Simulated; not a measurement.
# CH7BGaN: one change and its effect

System: CH7BGaN, SMILES C[B](N)[GaH2].
Method of run A: RKS wB97M-V/def2-SVP.

The geometry comes from this level: PBE0-D4/def2-TZVP. Text and figures count atoms from 1; the logs count them from 0 in places.

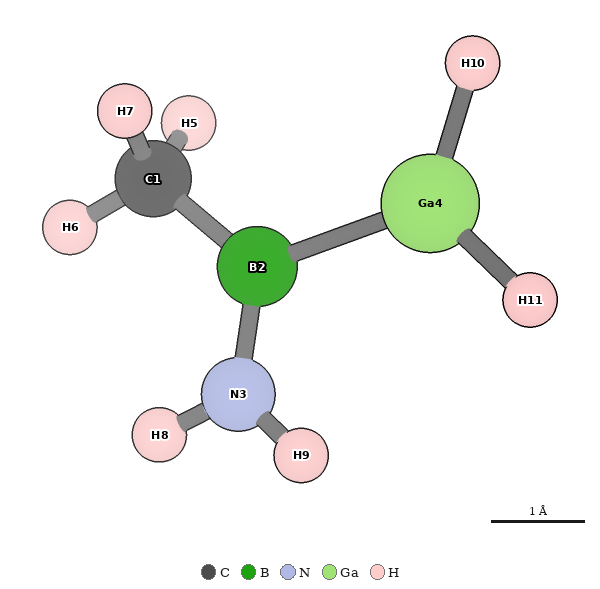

The input geometry (ball-and-stick view, seen at a tilt; atoms are numbered from 1 in the order of the input). Sticks mark near contacts.

**Input, run A**
```yaml
crystal:
  periodic: [false, false, false]
  atoms:
    - {symbol: C, position_ang: [-0.483132, 1.456391, 0.267102]}
    - {symbol: B, position_ang: [-0.083362, -0.060437, 0.166581]}
    - {symbol: N, position_ang: [-0.462828, -0.946936, 1.172110]}
    - {symbol: Ga, position_ang: [1.028190, -0.891067, -1.433860]}
    - {symbol: H, position_ang: [-1.066880, 1.762163, -0.608167]}
    - {symbol: H, position_ang: [-1.061772, 1.708502, 1.162992]}
    - {symbol: H, position_ang: [0.408931, 2.092431, 0.252222]}
    - {symbol: H, position_ang: [-0.994074, -0.662410, 1.982687]}
    - {symbol: H, position_ang: [-0.238764, -1.927888, 1.166411]}
    - {symbol: H, position_ang: [1.582522, -0.087430, -2.677803]}
    - {symbol: H, position_ang: [1.371180, -2.443329, -1.450276]}
basis:
  gaussian: {orbitals: def2-SVP}
hamiltonian: {xc: {name: wB97M-V}}
output: {orbitals: {seedname: orbitals}}
```

Hardware: 4 CPU threads, shared host.

**Output (run A)**
```
Functional definition: wB97M-V
  parameter omega = 0.3/bohr
  parameter cx = 0.15
  parameter cx01 = 1.007
  parameter cx10 = 0.259
  parameter css00 = 0.443
  parameter css04 = -1.437
  parameter css10 = -4.535
  parameter css20 = -3.390
  parameter css43 = 4.278
  parameter cos00 = 1.000
  parameter cos10 = 1.358
  parameter cos20 = 2.924
  parameter cos21 = -8.812
  parameter cos60 = -1.390
  parameter cos61 = 9.142
  parameter b = 6.0
  parameter c = 0.01
  gx(w, u) = 1 - cx + cx01*u + cx10*w
  gss(w, u) = css00 + css04*u^4 + css10*w + css20*w^2 + css43*w^4*u^3
  gos(w, u) = cos00 + cos10*w + (cos20 + cos21*u)*w^2 + (cos60 + cos61*u)*w^6
  exchange = spin_sum(e_x_unif_sr(omega)*gx(b97_w, b97_u_x)) + cx*exact_x_sr(omega) + exact_x_lr(omega)
  correlation = spin_sum(e_c_pw_mod_same_spin*gss(b97_w, b97_u_same))
      + integral(e_c_pw_mod_opposite_spin*gos(b97_w_opposite, b97_u_opposite)) + vv10(b, c)
1272 factors; their error is unknown
326 factors; integrals over basis functions are off by at most 8.0e-6 eV
mean field evaluation 1: about -55676.7680 eV, gradient 5.0e1 eV
mean field evaluation 2: about -55678.3568 eV, gradient 4.4e1 eV
mean field evaluation 4: about -55682.0896 eV, gradient 1.8e0 eV
mean field evaluation 8: about -55682.1011 eV, gradient 6.7e-2 eV
mean field evaluation 16: about -55682.1766 eV, gradient 3.5e-5 eV
mean field -55682.17663805 eV, -2046.2822487135 hartree, gradient 3.5e-5 eV, S^2 0.000000; 0 other end points of the search recorded, 0 dependent functions left out
reference -55682.17668884 eV, -2046.2822505798 hartree; 28, 28 occupied and 81, 81 virtual orbitals, 1272 factors
Total energy: -55682.17668884 eV, -2046.2822505798 hartree
```

For run B the input was changed thus:
```diff
-  gaussian: {orbitals: def2-SVP}
+  gaussian: {orbitals: "def2-QZVPP.json"}
```

Predict how the results change.

The total energy of run B is 275.3 kcal/mol lower, which measures the change of settings and not a stability. The HOMO goes from −8.85 to −8.98 eV. The LUMO goes from 0.09 to −0.15 eV. The basis functions go from 109 to 470.

**Output (run B)**
```
Functional definition: wB97M-V
  parameter omega = 0.3/bohr
  parameter cx = 0.15
  parameter cx01 = 1.007
  parameter cx10 = 0.259
  parameter css00 = 0.443
  parameter css04 = -1.437
  parameter css10 = -4.535
  parameter css20 = -3.390
  parameter css43 = 4.278
  parameter cos00 = 1.000
  parameter cos10 = 1.358
  parameter cos20 = 2.924
  parameter cos21 = -8.812
  parameter cos60 = -1.390
  parameter cos61 = 9.142
  parameter b = 6.0
  parameter c = 0.01
  gx(w, u) = 1 - cx + cx01*u + cx10*w
  gss(w, u) = css00 + css04*u^4 + css10*w + css20*w^2 + css43*w^4*u^3
  gos(w, u) = cos00 + cos10*w + (cos20 + cos21*u)*w^2 + (cos60 + cos61*u)*w^6
  exchange = spin_sum(e_x_unif_sr(omega)*gx(b97_w, b97_u_x)) + cx*exact_x_sr(omega) + exact_x_lr(omega)
  correlation = spin_sum(e_c_pw_mod_same_spin*gss(b97_w, b97_u_same))
      + integral(e_c_pw_mod_opposite_spin*gos(b97_w_opposite, b97_u_opposite)) + vv10(b, c)
1564 factors; their error is unknown
404 factors; integrals over basis functions are off by at most 8.7e-6 eV
mean field evaluation 1: about -55686.2852 eV, gradient 6.3e1 eV
mean field evaluation 2: about -55687.8822 eV, gradient 5.9e1 eV
mean field evaluation 4: about -55694.0129 eV, gradient 2.9e0 eV
mean field evaluation 8: about -55694.0296 eV, gradient 4.5e-2 eV
mean field evaluation 16: about -55694.1158 eV, gradient 2.7e-5 eV
mean field -55694.11583977 eV, -2046.7210062840 hartree, gradient 2.7e-5 eV, S^2 0.000000; 0 other end points of the search recorded, 0 dependent functions left out
reference -55694.11591195 eV, -2046.7210089365 hartree; 28, 28 occupied and 442, 442 virtual orbitals, 1564 factors
Total energy: -55694.11591195 eV, -2046.7210089365 hartree
```

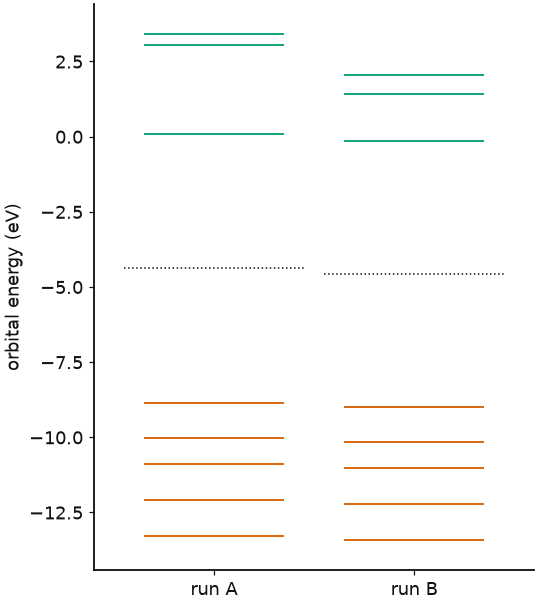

The five highest filled and three lowest empty orbital energies of the two runs; the dotted lines part filled from empty levels. The HOMO–LUMO gap is 8.94 eV in run A and 8.82 eV in run B.

**The two runs side by side**

```csv
quantity,run A,run B
outcome,converged,converged
total energy (hartree),−2046.282251,−2046.721009
HOMO (eV),−8.85,−8.98
LUMO (eV),0.09,−0.15
basis functions,109,470
wall time (shared host),3.4 s,18 s
```
